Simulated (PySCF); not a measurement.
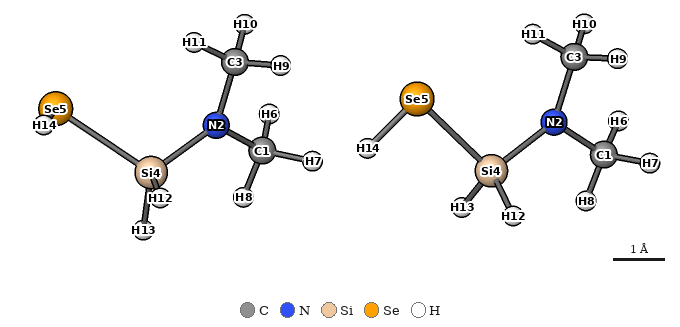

Two geometries of C2H9NSeSi, drawn at one scale. One is the start of a relaxation, the other its converged end. Style: ball-and-stick. Shown at a tilt.

All numbers below come from PBE0-D3(BJ)/def2-SVP geometry optimisation, gas phase in PySCF. 

### Which of the two is the end point?

The left one is the relaxed one. The start comes from GFN2-xTB. Its atoms were then displaced at random by about 0.01 Å. Over 16 geometry steps the energy falls by 7.99 kcal/mol. Se5 moves most after the best rigid fit: 0.96 Å. By element the largest moves are Se 0.96 Å, H 0.69 Å, C 0.19 Å, N 0.10 Å, Si 0.05 Å. Some distances before and after: Se5–H14 1.410 → 1.470 Å, Si4–H13 1.440 → 1.491 Å, C1–H8 1.055 → 1.100 Å, C3–H9 1.067 → 1.108 Å. Among the angles between lasting bonds that change: C1–N2–Si4 118.7° → 122.8°, H6–C1–H8 111.2° → 107.7°, N2–Si4–Se5 106.6° → 109.8°. Among other motions, groups turn about Si4–Se5 by about 65°, N2–Si4 by about 30°. Cost: 2.7 min on 1 thread of Arm Neoverse V1, with other jobs on the host.
